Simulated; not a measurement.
# C2H9NOSi2: molecular dynamics

Aim: follow the molecule's vibrations and see whether its bonds hold. The start is relaxed first. Runs: 231 steps of 0.5 fs under a Nosé-Hoover thermostat at 1000 K; 364 steps of 0.25 fs under a Nosé-Hoover thermostat at 500 K. SMILES of the start: C[SiH2][SiH](N)C=O.

Program: an electronic-structure code. Level of theory: RKS PBE0-D4/STO-3G. These are calculated values, not measurements.

### Step 1. Starting point

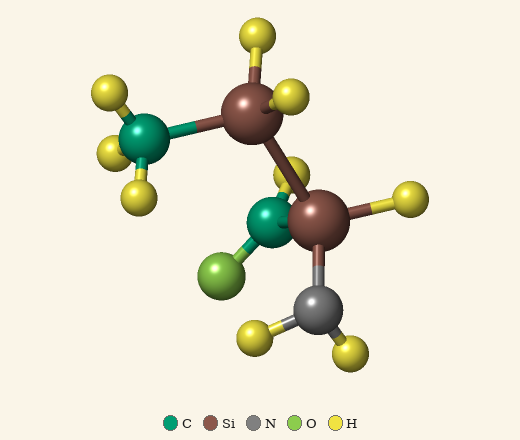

Start, viewed from a free direction; carbon teal, silicon brown, nitrogen grey, oxygen green, hydrogen yellow.

Coordinates:

```xyz
15

C    -0.8144   -2.0424    0.2154
Si    0.8348   -1.2823    0.1805
Si    0.6681    0.9976   -0.3010
N    -0.0191    1.3323   -1.7798
C    -0.1805    1.7448    1.1711
O    -1.3704    2.0387    1.0755
H    -1.3310   -1.8824   -0.7622
H    -1.4534   -1.4975    0.9514
H    -0.8283   -3.0496    0.4777
H     1.4862   -1.4592    1.5344
H     1.6671   -1.9773   -0.8099
H     2.0822    1.5752   -0.4138
H    -1.1449    1.2154   -1.6476
H    -0.0254    2.3262   -1.9674
H     0.4072    1.9098    2.1051
```

### Step 2. Relaxing the start

Contents of input.yaml:

```yaml
crystal:
  periodic: [false, false, false]
  atoms:
    - { symbol: C, position_ang: [-0.8144, -2.0424, 0.2154] }
    - { symbol: Si, position_ang: [0.8348, -1.2823, 0.1805] }
    - { symbol: Si, position_ang: [0.6681, 0.9976, -0.301] }
    - { symbol: "N", position_ang: [-0.0191, 1.3323, -1.7798] }
    - { symbol: C, position_ang: [-0.1805, 1.7448, 1.1711] }
    - { symbol: O, position_ang: [-1.3704, 2.0387, 1.0755] }
    - { symbol: H, position_ang: [-1.331, -1.8824, -0.7622] }
    - { symbol: H, position_ang: [-1.4534, -1.4975, 0.9514] }
    - { symbol: H, position_ang: [-0.8283, -3.0496, 0.4777] }
    - { symbol: H, position_ang: [1.4862, -1.4592, 1.5344] }
    - { symbol: H, position_ang: [1.6671, -1.9773, -0.8099] }
    - { symbol: H, position_ang: [2.0822, 1.5752, -0.4138] }
    - { symbol: H, position_ang: [-1.1449, 1.2154, -1.6476] }
    - { symbol: H, position_ang: [-0.0254, 2.3262, -1.9674] }
    - { symbol: H, position_ang: [0.4072, 1.9098, 2.1051] }
basis:
  gaussian: { orbitals: STO-3G }
hamiltonian:
  xc: pbe0
  dispersion: d4
relax:
  f_tol: 0.02
  max_steps: 40
scf:
  lower_state_search: "off"
```

Started as:

```console
> dft run input.yaml --threads 1 --pin off --max-ram 2048MiB --backend cpu --events-out ev --progress --plain --runs-dir out
```

Standard output, shortened:

```text
Warning: RAYON_NUM_THREADS=1 ignored (pool sized by the plan → 1); use --threads N
[...]
Functional definition: PBE0
[...]
660 factors; integrals over basis functions are off by at most 1.3e-5 eV
[...]
mean field -21243.58286800 eV, -780.6872709813 hartree, gradient 4.2e-6 eV, S^2 0.000000; 0 other end points of the search recorded, 0 dependent functions left out
[...]
reference -21243.58288844 eV, -780.6872717324 hartree; 32, 32 occupied and 15, 15 virtual orbitals, 660 factors
relax step   1: F+E_penalty+E_count = -21243.89824708 eV  Δ(F+E_penalty+E_count) = +0.000e0 eV  max|allowed force component| = 6.095e0 eV/Å  Δτ_max = 0.0000 Å  (14 SCF iters, accepted)
[...]
relax step   3: F+E_penalty+E_count = -21244.49560775 eV  Δ(F+E_penalty+E_count) = +1.953e-1 eV  max|allowed force component| = 4.062e0 eV/Å  Δτ_max = 0.1939 Å  (25 SCF iters, rejected (line search))
[...]
relax step   5: F+E_penalty+E_count = -21244.87770683 eV  Δ(F+E_penalty+E_count) = -5.275e-2 eV  max|allowed force component| = 1.861e-1 eV/Å  Δτ_max = 0.1000 Å  (19 SCF iters, accepted)
[...]
relax step   7: F+E_penalty+E_count = -21244.88191433 eV  Δ(F+E_penalty+E_count) = -3.291e-3 eV  max|allowed force component| = 8.084e-2 eV/Å  Δτ_max = 0.0265 Å  (20 SCF iters, accepted)
[...]
relax step   8: F+E_penalty+E_count = -21244.88261825 eV  Δ(F+E_penalty+E_count) = -7.039e-4 eV  max|allowed force component| = 7.340e-2 eV/Å  Δτ_max = 0.0089 Å  (14 SCF iters, accepted)
[...]
relax step   9: F+E_penalty+E_count = -21244.88333809 eV  Δ(F+E_penalty+E_count) = -7.198e-4 eV  max|allowed force component| = 2.780e-2 eV/Å  Δτ_max = 0.0183 Å  (20 SCF iters, accepted)
[...]
660 factors; integrals over basis functions are off by at most 1.1e-5 eV
```

### Step 3. The output, continued: start relaxed

Output, continued:

```text
mean field -21244.57376154 eV, -780.7236856472 hartree, gradient 1.5e-6 eV, S^2 0.000000; 0 other end points of the search recorded, 0 dependent functions left out
the calculation of the forces begins
reference -21244.57378206 eV, -780.7236864016 hartree; 32, 32 occupied and 15, 15 virtual orbitals, 660 factors
relax step  10: F+E_penalty+E_count = -21244.88351142 eV  Δ(F+E_penalty+E_count) = -1.733e-4 eV  max|allowed force component| = 1.118e-2 eV/Å  Δτ_max = 0.0246 Å  (20 SCF iters, accepted)
these checks for a lower state are left out or cut short: stability, starts, cluster_reference, orbital_swaps, neighbouring_geometries, increment
660 factors; integrals over basis functions are off by at most 1.1e-5 eV
mean field -21244.57401004 eV, -780.7236947796 hartree, gradient 1.6e-6 eV, S^2 0.000000; 0 other end points of the search recorded, 0 dependent functions left out
the calculation of the forces begins
reference -21244.57403060 eV, -780.7236955352 hartree; 32, 32 occupied and 15, 15 virtual orbitals, 660 factors
relax step  11: F+E_penalty+E_count = -21244.88362867 eV  Δ(F+E_penalty+E_count) = -1.173e-4 eV  max|allowed force component| = 1.210e-2 eV/Å  Δτ_max = 0.0259 Å  (20 SCF iters, accepted)
these checks for a lower state are left out or cut short: stability, starts, cluster_reference, orbital_swaps, neighbouring_geometries, increment
660 factors; integrals over basis functions are off by at most 1.1e-5 eV
mean field -21244.57420352 eV, -780.7237018899 hartree, gradient 1.5e-6 eV, S^2 0.000000; 0 other end points of the search recorded, 0 dependent functions left out
the calculation of the forces begins
reference -21244.57422411 eV, -780.7237026465 hartree; 32, 32 occupied and 15, 15 virtual orbitals, 660 factors
relax step  12: F+E_penalty+E_count = -21244.88370550 eV  Δ(F+E_penalty+E_count) = -7.682e-5 eV  max|allowed force component| = 2.863e-2 eV/Å  Δτ_max = 0.0233 Å  (20 SCF iters, accepted)
these checks for a lower state are left out or cut short: stability, starts, cluster_reference, orbital_swaps, neighbouring_geometries, increment
660 factors; integrals over basis functions are off by at most 1.2e-5 eV
mean field evaluation 96: about -21244.5742 eV, gradient 1.8e-1 eV
mean field -21244.57434897 eV, -780.7237072349 hartree, gradient 1.8e-6 eV, S^2 0.000000; 0 other end points of the search recorded, 0 dependent functions left out
the calculation of the forces begins
reference -21244.57436959 eV, -780.7237079928 hartree; 32, 32 occupied and 15, 15 virtual orbitals, 660 factors
relax step  13: F+E_penalty+E_count = -21244.88376303 eV  Δ(F+E_penalty+E_count) = -5.753e-5 eV  max|allowed force component| = 7.291e-2 eV/Å  Δτ_max = 0.0297 Å  (20 SCF iters, accepted)
these checks for a lower state are left out or cut short: stability, starts, cluster_reference, orbital_swaps, neighbouring_geometries, increment
660 factors; integrals over basis functions are off by at most 1.2e-5 eV
mean field -21244.57426606 eV, -780.7237041881 hartree, gradient 1.4e-6 eV, S^2 0.000000; 0 other end points of the search recorded, 0 dependent functions left out
the calculation of the forces begins
reference -21244.57428670 eV, -780.7237049466 hartree; 32, 32 occupied and 15, 15 virtual orbitals, 660 factors
relax step  14: F+E_penalty+E_count = -21244.88368860 eV  Δ(F+E_penalty+E_count) = +7.443e-5 eV  max|allowed force component| = 8.653e-2 eV/Å  Δτ_max = 0.0149 Å  (20 SCF iters, rejected (line search))
these checks for a lower state are left out or cut short: stability, starts, cluster_reference, orbital_swaps, neighbouring_geometries, increment
660 factors; integrals over basis functions are off by at most 1.2e-5 eV
mean field -21244.57442006 eV, -780.7237098474 hartree, gradient 3.2e-6 eV, S^2 0.000000; 0 other end points of the search recorded, 0 dependent functions left out
the calculation of the forces begins
reference -21244.57444069 eV, -780.7237106057 hartree; 32, 32 occupied and 15, 15 virtual orbitals, 660 factors
relax step  15: F+E_penalty+E_count = -21244.88386878 eV  Δ(F+E_penalty+E_count) = -1.058e-4 eV  max|allowed force component| = 3.679e-2 eV/Å  Δτ_max = 0.0074 Å  (14 SCF iters, accepted)
these checks for a lower state are left out or cut short: stability, starts, cluster_reference, orbital_swaps, neighbouring_geometries, increment
660 factors; integrals over basis functions are off by at most 1.2e-5 eV
mean field -21244.57446366 eV, -780.7237114497 hartree, gradient 2.4e-6 eV, S^2 0.000000; 0 other end points of the search recorded, 0 dependent functions left out
the calculation of the forces begins
reference -21244.57448431 eV, -780.7237122084 hartree; 32, 32 occupied and 15, 15 virtual orbitals, 660 factors
relax step  16: F+E_penalty+E_count = -21244.88390375 eV  Δ(F+E_penalty+E_count) = -3.498e-5 eV  max|allowed force component| = 1.805e-2 eV/Å  Δτ_max = 0.0065 Å  (14 SCF iters, accepted)
Total energy: -21244.88392440 eV, -780.7350839221 hartree
Atom 0 at    -0.854643    -2.034747     0.142205 Å, force    -0.003691    -0.001287    -0.001513 eV/Å
Atom 1 at     0.838695    -1.238386     0.196608 Å, force     0.004441    -0.000990     0.000836 eV/Å
Atom 2 at     0.723188     0.970346    -0.239307 Å, force     0.000211    -0.002668     0.009571 eV/Å
Atom 3 at    -0.095917     1.235924    -1.796989 Å, force     0.000633    -0.001451    -0.003954 eV/Å
Atom 4 at    -0.121548     1.875589     1.227500 Å, force    -0.014088     0.017591     0.001077 eV/Å
Atom 5 at    -1.262087     2.389195     1.218406 Å, force     0.018050    -0.011725     0.000325 eV/Å
Atom 6 at    -1.311987    -1.928540    -0.846182 Å, force     0.001374    -0.000297     0.001370 eV/Å
Atom 7 at    -1.533059    -1.584659     0.873451 Å, force     0.002176    -0.000431    -0.001717 eV/Å
Atom 8 at    -0.791244    -3.104412     0.363838 Å, force    -0.000628     0.000458    -0.000005 eV/Å
Atom 9 at     1.409494    -1.435878     1.509665 Å, force    -0.001630     0.001572    -0.003620 eV/Å
Atom 10 at     1.705285    -1.891554    -0.757208 Å, force    -0.001277     0.000075     0.002221 eV/Å
Atom 11 at     2.040652     1.559706    -0.350835 Å, force    -0.001027    -0.000290    -0.000708 eV/Å
Atom 12 at    -1.098632     0.941936    -1.710106 Å, force    -0.001555     0.000761    -0.000034 eV/Å
Atom 13 at    -0.166724     2.267090    -1.973651 Å, force    -0.001243     0.001564     0.000605 eV/Å
Atom 14 at     0.496725     1.927690     2.172005 Å, force    -0.001747    -0.002881    -0.004452 eV/Å
Dipole moment:     0.094468    -0.065962     0.114735 e Å
Checks for a lower state left out: stability, starts, cluster_reference, orbital_swaps, neighbouring_geometries, increment
```

It took 47 s on 1 thread of Arm Neoverse V2, shared host; peak memory 0.14 GiB.

Relaxation path:

| step | energy from step 1 (eV) | largest force component (eV/Å) |
| --- | --- | --- |
| 1 | 0.0000 | 6.0950 |
| 2 | -0.7926 | 1.2585 |
| 3x | -0.5974 | 4.0624 |
| 4 | -0.9267 | 0.7672 |
| 5 | -0.9795 | 0.1861 |
| 6 | -0.9804 | 0.1359 |
| 7 | -0.9837 | 0.0808 |
| 8 | -0.9844 | 0.0734 |
| 9 | -0.9851 | 0.0278 |
| 10 | -0.9853 | 0.0112 |
| 11 | -0.9854 | 0.0121 |
| 12 | -0.9855 | 0.0286 |
| 13 | -0.9855 | 0.0729 |
| 14x | -0.9854 | 0.0865 |
| 15 | -0.9856 | 0.0368 |
| 16 | -0.9857 | 0.0181 |

Step 1 is the start. 2 steps were tried and not accepted (marked x).

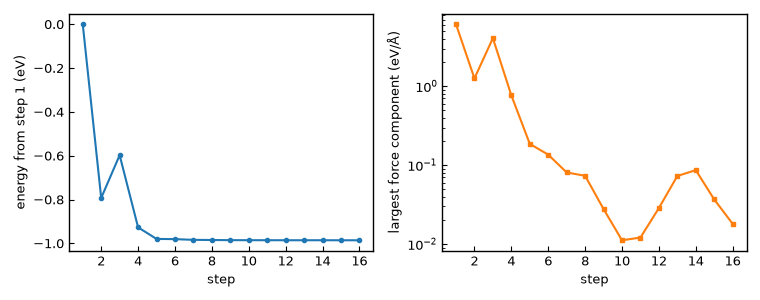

Energy and largest force along the relaxation.

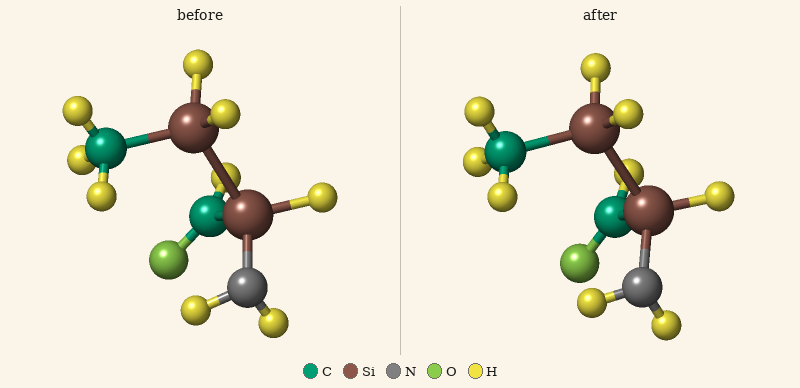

Before and after, at one scale.

After: Bond lengths: C1–Si2 1.872 Å, Si2–Si3 2.254 Å, Si3–N4 1.780 Å, Si3–C5 1.920 Å, C5–O6 1.251 Å, C1–H7 1.094 Å, C1–H8 1.094 Å, C1–H9 1.094 Å, Si2–H10 1.445 Å, Si2–H11 1.445 Å, Si3–H12 1.448 Å, N4–H13 1.049 Å, N4–H14 1.049 Å, C5–H15 1.130 Å. Angles (14 of 24 angles, heavy atoms first): C1–Si2–Si3 111.4°, Si2–Si3–N4 109.8°, Si2–Si3–C5 109.7°, N4–Si3–C5 113.3°, Si3–C5–O6 126.1°, C1–Si2–H10 109.0°, C1–Si2–H11 109.3°, Si3–Si2–H10 109.3°, Si3–Si2–H11 110.2°, Si2–C1–H7 111.3°, Si2–C1–H8 111.5°, Si2–C1–H9 111.0°, Si2–Si3–H12 111.5°, N4–Si3–H12 106.9°.

### Step 4. Run 1

231 steps of 0.5 fs under a Nosé-Hoover thermostat at 1000 K, from the relaxed start.

Contents of input.yaml:

```yaml
crystal:
  periodic: [false, false, false]
  atoms:
    - { symbol: C, position_ang: [-0.854643, -2.034747, 0.142205] }
    - { symbol: Si, position_ang: [0.838695, -1.238386, 0.196608] }
    - { symbol: Si, position_ang: [0.723188, 0.970346, -0.239307] }
    - { symbol: "N", position_ang: [-0.095917, 1.235924, -1.796989] }
    - { symbol: C, position_ang: [-0.121548, 1.875589, 1.2275] }
    - { symbol: O, position_ang: [-1.262087, 2.389195, 1.218406] }
    - { symbol: H, position_ang: [-1.311987, -1.92854, -0.846182] }
    - { symbol: H, position_ang: [-1.533059, -1.584659, 0.873451] }
    - { symbol: H, position_ang: [-0.791244, -3.104412, 0.363838] }
    - { symbol: H, position_ang: [1.409494, -1.435878, 1.509665] }
    - { symbol: H, position_ang: [1.705285, -1.891554, -0.757208] }
    - { symbol: H, position_ang: [2.040652, 1.559706, -0.350835] }
    - { symbol: H, position_ang: [-1.098632, 0.941936, -1.710106] }
    - { symbol: H, position_ang: [-0.166724, 2.26709, -1.973651] }
    - { symbol: H, position_ang: [0.496725, 1.92769, 2.172005] }
basis:
  gaussian: { orbitals: STO-3G }
hamiltonian:
  xc: pbe0
  dispersion: d4
md:
  timestep: 0.5
  n_steps: 231
  ensemble: nvt_nose_hoover
  temperature: 1000.0
  initial_velocities: maxwell_boltzmann
  seed: 888464
scf:
  lower_state_search: "off"
```

Started as:

```console
> dft run input.yaml --threads 1 --pin off --max-ram 2048MiB --backend cpu --events-out ev --progress --plain --runs-dir out
```

Standard output, shortened:

```text
Warning: RAYON_NUM_THREADS=1 ignored (pool sized by the plan → 1); use --threads N
[...]
[... 1 set-up line as earlier in the session ...]
[...]
656 factors; integrals over basis functions are off by at most 1.4e-5 eV
[...]
mean field -21244.57445512 eV, -780.7237111360 hartree, gradient 7.4e-6 eV, S^2 0.000000; 0 other end points of the search recorded, 0 dependent functions left out
[...]
reference -21244.57447544 eV, -780.7237118828 hartree; 32, 32 occupied and 15, 15 virtual orbitals, 656 factors
md step     0: t =     0.00 fs  T =  1000.0 K  F+E_penalty+E_count = -21244.88389522 eV  E_kin = 1.680380 eV  conserved = -21243.20351524 eV  (14 SCF iters)
[...]
md step    17: t =     8.50 fs  T =   406.2 K  F+E_penalty+E_count = -21243.88026728 eV  E_kin = 0.682489 eV  conserved = -21243.19919481 eV  (19 SCF iters, 3 dispersion substeps)
[...]
md step    34: t =    17.00 fs  T =   626.5 K  F+E_penalty+E_count = -21244.24467651 eV  E_kin = 1.052753 eV  conserved = -21243.20054962 eV  (20 SCF iters, 3 dispersion substeps)
[...]
md step    51: t =    25.50 fs  T =   565.2 K  F+E_penalty+E_count = -21244.12414568 eV  E_kin = 0.949754 eV  conserved = -21243.19990257 eV  (20 SCF iters, 3 dispersion substeps)
[...]
md step    66: t =    33.00 fs  T =   435.5 K  F+E_penalty+E_count = -21243.89120391 eV  E_kin = 0.731814 eV  conserved = -21243.20050156 eV  (21 SCF iters, 3 dispersion substeps)
md step    67: t =    33.50 fs  T =   418.4 K  F+E_penalty+E_count = -21243.86099612 eV  E_kin = 0.703130 eV  conserved = -21243.20002818 eV  (21 SCF iters, 3 dispersion substeps)
```

### Step 5. The output, continued: dynamics from the start

Output, continued, shortened:

```text
md step    68: t =    34.00 fs  T =   403.4 K  F+E_penalty+E_count = -21243.83418210 eV  E_kin = 0.677823 eV  conserved = -21243.19955330 eV  (21 SCF iters, 3 dispersion substeps)
[...]
md step    91: t =    45.50 fs  T =   572.8 K  F+E_penalty+E_count = -21244.07928090 eV  E_kin = 0.962557 eV  conserved = -21243.19879538 eV  (20 SCF iters, 3 dispersion substeps)
[...]
md step   114: t =    57.00 fs  T =   272.0 K  F+E_penalty+E_count = -21243.53649546 eV  E_kin = 0.457072 eV  conserved = -21243.20017962 eV  (20 SCF iters, 3 dispersion substeps)
[...]
md step   137: t =    68.50 fs  T =   590.8 K  F+E_penalty+E_count = -21244.01403740 eV  E_kin = 0.992728 eV  conserved = -21243.19973471 eV  (19 SCF iters, 3 dispersion substeps)
[...]
md step   158: t =    79.00 fs  T =   495.2 K  F+E_penalty+E_count = -21243.79350708 eV  E_kin = 0.832194 eV  conserved = -21243.19990004 eV  (20 SCF iters, 3 dispersion substeps)
md step   159: t =    79.50 fs  T =   534.4 K  F+E_penalty+E_count = -21243.85741137 eV  E_kin = 0.898028 eV  conserved = -21243.20123241 eV  (20 SCF iters, 3 dispersion substeps)
```

### Step 6. The log goes on: dynamics from the start

Output, continued, shortened:

```text
md step   160: t =    80.00 fs  T =   560.9 K  F+E_penalty+E_count = -21243.89924704 eV  E_kin = 0.942569 eV  conserved = -21243.20200563 eV  (20 SCF iters, 3 dispersion substeps)
[...]
md step   178: t =    89.00 fs  T =   715.3 K  F+E_penalty+E_count = -21244.08824052 eV  E_kin = 1.202058 eV  conserved = -21243.19989481 eV  (21 SCF iters, 3 dispersion substeps)
[...]
md step   196: t =    98.00 fs  T =   570.4 K  F+E_penalty+E_count = -21243.77043629 eV  E_kin = 0.958531 eV  conserved = -21243.19826176 eV  (19 SCF iters, 3 dispersion substeps)
[...]
md step   214: t =   107.00 fs  T =   733.7 K  F+E_penalty+E_count = -21243.97792549 eV  E_kin = 1.232825 eV  conserved = -21243.19771726 eV  (20 SCF iters, 3 dispersion substeps)
[...]
Atom 7 at    -1.344545    -1.828711     1.013492 Å, force     0.475787    -1.019937    -0.370603 eV/Å
Atom 8 at    -0.650117    -3.270855     0.120766 Å, force    -0.199838    -1.436589    -0.063905 eV/Å
Atom 9 at     1.645860    -1.509157     1.322504 Å, force    -0.106815    -0.107500    -0.246048 eV/Å
Atom 10 at     1.522032    -2.060879    -0.935660 Å, force     0.586343     0.389446    -0.458726 eV/Å
Atom 11 at     2.037618     1.325177    -0.362560 Å, force     0.336499     0.569830     0.441199 eV/Å
Atom 12 at    -1.033362     0.803151    -1.722416 Å, force    -0.172071    -0.138856    -0.023171 eV/Å
Atom 13 at    -0.472262     2.327488    -1.648439 Å, force     0.215532    -0.139759     0.136721 eV/Å
Atom 14 at     0.249569     1.905822     2.215999 Å, force     0.316791     0.140926     1.371946 eV/Å
Dipole moment:    -0.003311    -0.111007     0.259746 e Å
Checks for a lower state left out: stability, starts, cluster_reference, orbital_swaps, neighbouring_geometries, increment
```

It took 9.6 min on 1 thread of Arm Neoverse V2, shared host; peak memory 0.11 GiB.

### Step 7. What the atoms did

One step in 9; energies are changes from step 0:

| time (fs) | T (K) | potential energy change (meV/atom) | conserved energy change (meV/atom) |
| --- | --- | --- | --- |
| 0.0 | 1000 | 0.0 | 0.00 |
| 4.5 | 625 | 42.2 | 0.21 |
| 9.0 | 419 | 65.4 | 0.22 |
| 13.5 | 421 | 65.4 | 0.27 |
| 18.0 | 679 | 36.8 | 0.19 |
| 22.5 | 656 | 40.1 | 0.23 |
| 27.0 | 542 | 53.4 | 0.23 |
| 31.5 | 464 | 62.7 | 0.19 |
| 36.0 | 435 | 66.7 | 0.28 |
| 40.5 | 554 | 54.4 | 0.31 |
| 45.0 | 582 | 52.5 | 0.31 |
| 49.5 | 505 | 62.3 | 0.25 |
| 54.0 | 298 | 86.5 | 0.26 |
| 58.5 | 314 | 85.4 | 0.26 |
| 63.0 | 502 | 65.7 | 0.21 |
| 67.5 | 603 | 56.1 | 0.19 |
| 72.0 | 481 | 71.8 | 0.29 |
| 76.5 | 420 | 80.2 | 0.26 |
| 81.0 | 555 | 66.9 | 0.17 |
| 85.5 | 645 | 58.9 | 0.16 |
| 90.0 | 770 | 47.5 | 0.11 |
| 94.5 | 612 | 67.8 | 0.23 |
| 99.0 | 622 | 68.8 | 0.19 |
| 103.5 | 563 | 77.7 | 0.38 |
| 108.0 | 790 | 54.6 | 0.37 |
| 112.5 | 910 | 44.1 | 0.32 |
| 115.5 | 899 | 46.9 | 0.20 |

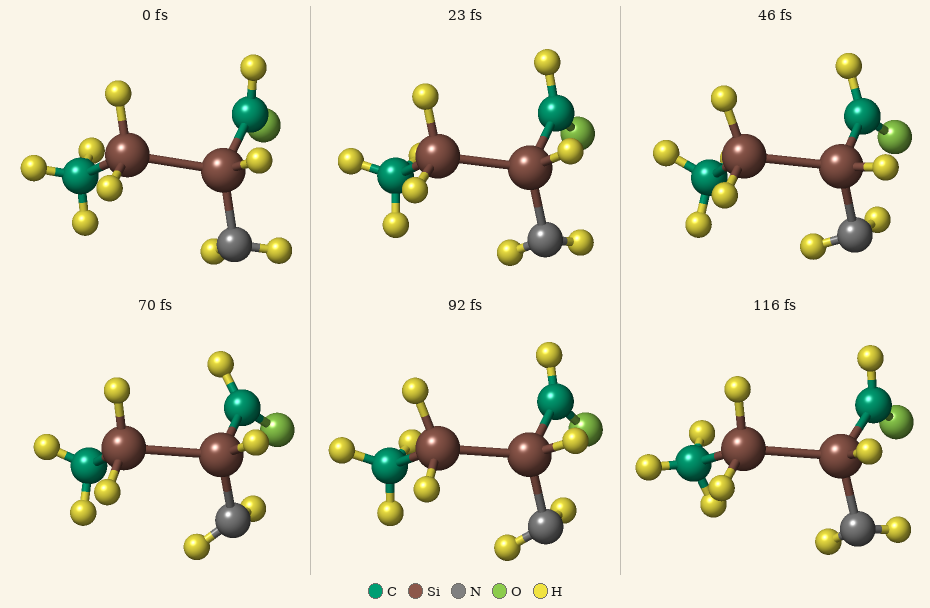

Six frames of the run, seen from a chosen angle. Sticks join atoms within a bonding distance in each frame.

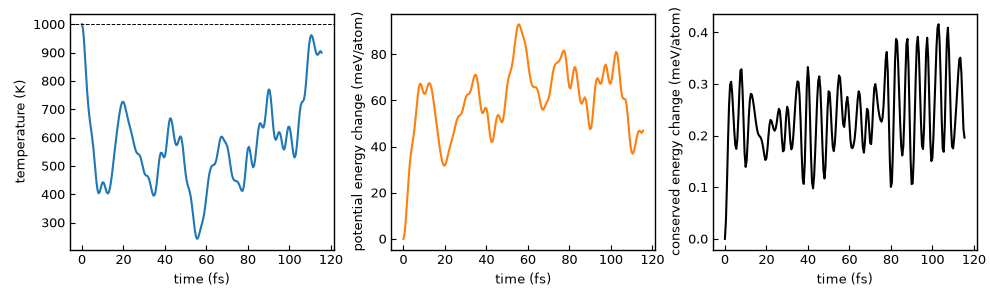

Time series of the run, each on its own scale. The dashed line is the set temperature.

(Part 1 of 2 ends here.)
